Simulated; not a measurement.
# Ionisation potential and electron affinity of RuIBr (1T monolayer (Janus)), part 2 of 2

How far do hybrids and GW move each band edge of RuIBr (1T monolayer (Janus)) on an absolute scale?

Density functionals and G0W0, plane waves, PAW, Coulomb interaction cut off across the vacuum. Known limits of the many-body steps: not at the basis limit; coarse mesh for a sheet; no spin polarisation; d states lean on the start; no spin-orbit coupling.

So far. Step 6 (G0W0@PBE, 102 bands, 6×6×1 mesh): The gap on the mesh goes from 1.25 eV to 2.26 eV, a correction of +1.01 eV, though a band edge has moved to another state. The program marks an edge row as in doubt. The start differs from the 1.15 eV found before because this mesh misses an edge. Step 7 (G0W0@PBE, 254 bands, 6×6×1 mesh): Against the run with 6×6×1 mesh, 82 empty bands, screening to 21 eV, the gap moves by −0.09 eV.

### Step 8. G0W0@PBE, 523 bands, 6×6×1 mesh

Level of this step: G0W0 on PBE, plane waves, PAW.

input.yaml reads:

```yaml
crystal:
  lattice:
    - [3.9048318682, 0.0, 0.0]
    - [-1.9524159341, 3.3816835953, 0.0]
    - [0.0, 0.0, 28.7]
  atoms:
    - { symbol: Ru, position: [0.0, 0.0, 0.4991747344] }
    - { symbol: Br, position: [0.3333333333, 0.6666666667, 0.547480583] }
    - { symbol: I, position: [0.6666666667, 0.3333333333, 0.452519417] }
  periodic: [true, true, false]
kpoints:
  mp_grid: { grid: [6, 6, 1] }
hamiltonian:
  xc: pbe
scf:
  occupations: { method: fixed }
  convergence: { dr2_threshold: 1.0e-10 }
gw:
  n_empty_bands: 503
  ecut_chi: 70.0
  qp_bands: [v2, c2]
  qp_kpoints: band_edges
  screening: { model: contour_deformation }
```

On the command line:

```console
dft run input.yaml --threads 8 --pin off --max-ram 13824MiB --backend cpu --events-out ev --progress --plain --runs-dir out
```

Numbers of over 12 decimals in the logs are rounded to 6 here.

The log of the run:

```text
[...]
Crystal: 3 atoms, lattice volume = 378.981 Å³
Basis set: ecut = 420 eV, 7487 PW (Γ)
Bands: 24, of which v1, the nominal top of the filled ones, is band 20 counted from 1 (19 counted from 0)
Symmetry: 6 space group operations
[...]
k-points: 7 of 36 (time reversal used)
[...]
3    21     -2.9471   -17.1934    -4.4700   -22.4551  0.6479    -2.0543    -2.1554  root ?
[...]
6    19     -5.0036   -26.2525     3.6230   -22.5979  0.6478    -5.0352    -5.0351  root
     6    20     -4.9597   -26.3792     3.8526   -22.4719  0.6479    -5.0146    -5.0144  root
     6    21     -3.5269   -16.2128    -4.0107   -21.0556  0.6773    -2.6334    -2.6949  root
     6    22     -3.2158   -16.4677    -4.4570   -21.7623  0.6665    -2.3022    -2.3782  root
[key lines of the parts left out:]
SCF converged after 10 iterations
Free energy (F): -16174.849856 eV
Fermi energy:    -4.781835 eV
```

Wall time 3.6 min (8 threads of Arm Neoverse V1, shared host); peak memory 9.1 GiB.

Numbers from this step:

| Quantity | Value |
| --- | --- |
| bands summed | 523 |
| plane waves in the screening matrix | 513 |
| G0W0 gap on the mesh | 2.174 eV |
| k of the valence top | 0, 0.1667, 0 |
| k of the conduction bottom | 0.3333, 0.3333, 0 |
| starting gap on the mesh | 1.255 eV |
| least direct G0W0 gap on the computed points | 2.188 eV |

Against the run with 6×6×1 mesh, 234 empty bands, screening to 42 eV, the gap moves by −0.003 eV.

### Step 9. G0W0@PBE, 945 bands, 6×6×1 mesh

Edit input.yaml of step 8 so:

```diff
@@ -16,6 +16,5 @@
   occupations: { method: fixed }
-  convergence: { dr2_threshold: 1.0e-10 }
 gw:
-  n_empty_bands: 503
-  ecut_chi: 70.0
+  n_empty_bands: 925
+  ecut_chi: 105.0
   qp_bands: [v2, c2]
```

The log of the run:

```text
[...]
Crystal: 3 atoms, lattice volume = 378.981 Å³
Basis set: ecut = 420 eV, 7487 PW (Γ)
Bands: 24, of which v1, the nominal top of the filled ones, is band 20 counted from 1 (19 counted from 0)
Symmetry: 6 space group operations
[...]
k-points: 7 of 36 (time reversal used)
[...]
2    19     -5.1769   -26.5978     3.7426   -22.7060  0.6312    -5.3278    -5.3260  root
[...]
6    19     -5.0036   -26.2525     3.4769   -22.5979  0.6428    -5.1835    -5.1813  root
     6    20     -4.9597   -26.3792     3.7084   -22.4719  0.6431    -5.1614    -5.1585  root
     6    21     -3.5269   -16.2128    -4.1436   -21.0555  0.6729    -2.7891    -2.8278  root
     6    22     -3.2158   -16.4677    -4.5978   -21.7623  0.6621    -2.4730    -2.5190  root
[key lines of the parts left out:]
SCF converged after 8 iterations
Free energy (F): -16174.849856 eV
Fermi energy:    -4.781830 eV
```

Wall time 15 min (8 threads); peak memory 9.4 GiB.

This step gave:

| Item | Value |
| --- | --- |
| bands summed | 945 |
| plane waves in the screening matrix | 941 |
| G0W0 gap on the mesh | 2.190 eV |
| k of the valence top | 0, 0.1667, 0 |
| k of the conduction bottom | 0.3333, 0.3333, 0 |
| starting gap on the mesh | 1.255 eV |
| least direct G0W0 gap on the computed points | 2.200 eV |

Against the run with 6×6×1 mesh, 503 empty bands, screening to 70 eV, the gap moves by +0.016 eV.

### Step 10. Edges on one scale

Energies in eV below the vacuum level of the top face. Times are wall times on 8 threads of Arm Neoverse V1, shared host, good to a factor of about two.

```csv
level,mesh,ionisation potential,electron affinity,difference,time
PBE,6×6×1,5.18,4.03,1.15,3.8 s
r2SCAN,6×6×1,5.56,4.01,1.55,4.8 s
HSE06,3×3×1,6.24,3.57,2.68,33 s
PBE0,3×3×1,6.63,3.24,3.39,34 s
"G0W0@PBE, 102 bands",6×6×1,4.97,2.70,2.26,14 s
"G0W0@PBE, 254 bands",6×6×1,5.07,2.90,2.18,48 s
"G0W0@PBE, 523 bands",6×6×1,5.28,3.11,2.17,3.6 min
"G0W0@PBE, 945 bands",6×6×1,5.43,3.24,2.19,15 min
```

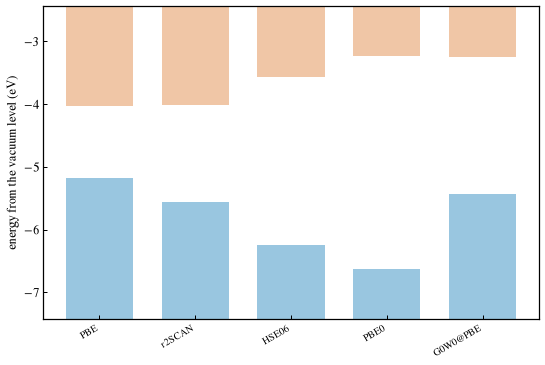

Valence (lower) and conduction (upper) bands against the vacuum level.

### Step 11. Outcome

```
PBE                                           : IP 5.18 eV, EA 4.03 eV
r2SCAN                                        : IP 5.56 eV, EA 4.01 eV
HSE06                                         : IP 6.24 eV, EA 3.57 eV
PBE0                                          : IP 6.63 eV, EA 3.24 eV
G0W0@PBE, 945 bands (short of the band limit) : IP 5.43 eV, EA 3.24 eV
estimated G0W0 limit                          : IP 5.62 eV, EA 3.41 eV
known limits                                  : not at the basis limit; coarse mesh for a sheet; no spin polarisation; d states lean on the start; no spin-orbit coupling
```

**Reading.** From 102 to 945 bands the ionisation potential grows by +0.47 eV while the gap changes by −0.07 eV. A line in one over the bands estimates limits of 5.62 eV and 3.41 eV; the pair below gives 5.48 eV for the first, so the estimate is still climbing and is likely low. The sheet has a dipole: the vacuum levels of its two faces differ (by 0.83 eV in one of the runs), so the bottom face's values shift. The 6×6×1 mesh misses a band edge: over a band path and the mesh of a run apart the PBE gap is 1.15 eV, so the G0W0 gap over the zone may lie about 0.11 eV below its value on the mesh. Absolute G0W0 levels, the valence edge above all, usually converge more slowly with bands than the gap, and all values hold for this one mesh. The mesh in the plane is coarse for a sheet; gap and any exciton binding can still move on denser ones. The runs have no spin polarisation. For a closed low-spin shell that is the natural state; where a d or f shell is open it is a constraint, and the gap is then not the crystal's own. With d states at the gap, one-shot GW leans hard on its start. The many-body steps are scalar-relativistic: spin-orbit coupling is not in them. The program marks a band-edge row as in doubt, so the gap is less sure than its digits.

[Paths, hosts, dates, memory and timing lines, banners, echoed tables and standing remarks are left out of the program output.]

[Logs are printed without paths, hosts, clocks, repeated set-up lines and the standing remarks that a program may print on its own settings, such as how far it seeks lower states.]

[Runs of the session that timed out or met a known fault of the program may be left out.]

[Cells called generated may have been cut or substituted from an entry of the Crystallography Open Database or the Materials Project.]

[Hosts, paths, dates, database ids (printed as entryN), source tags and the programs' standing remarks are cut or masked in the printed files.]
